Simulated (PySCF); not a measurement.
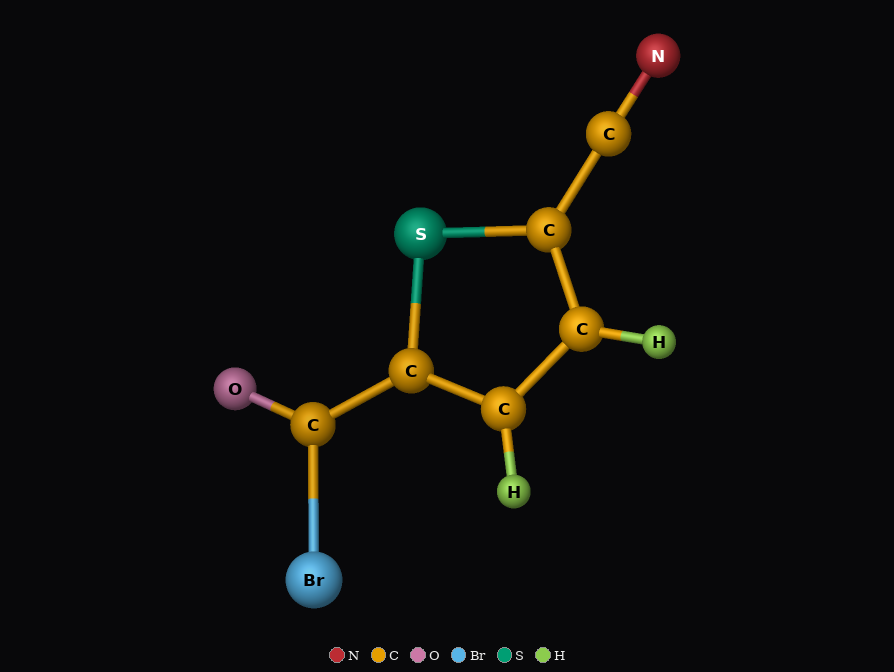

The computed structure is the end point of a GFN2-xTB optimisation. No frequency run is at hand to confirm it as a minimum. Level of theory: ωB97X-D/def2-SVPD, gas phase (PySCF 2.14.0). Excitations: vertical, linear response.

Predict the main results.

The species is C₆H₂BrNOS (`N#Cc1ccc(C(=O)Br)s1`).
- dipole moment: 2.74 D
- HOMO energy (Kohn–Sham orbital): −10.00 eV
- LUMO energy (Kohn–Sham orbital): −1.85 eV
- HOMO–LUMO gap: 8.16 eV
- mean static polarisability: 123.9 bohr³
- lowest vertical singlet excitation: 4.21 eV
- its oscillator strength: 0.000
- brightest of the 8 lowest singlets: 4.45 eV
- its oscillator strength: 0.44

The geometry is semi-empirical. Around Br such bond lengths and angles can be off by a tenth of an ångström or more and by several degrees, and values that hang on the shape move with them.

Timing: the TDDFT wB97X-D/def2-SVPD run behind this (12 atoms in its input) needed 2.7 min of wall time on one thread (processor not recorded).
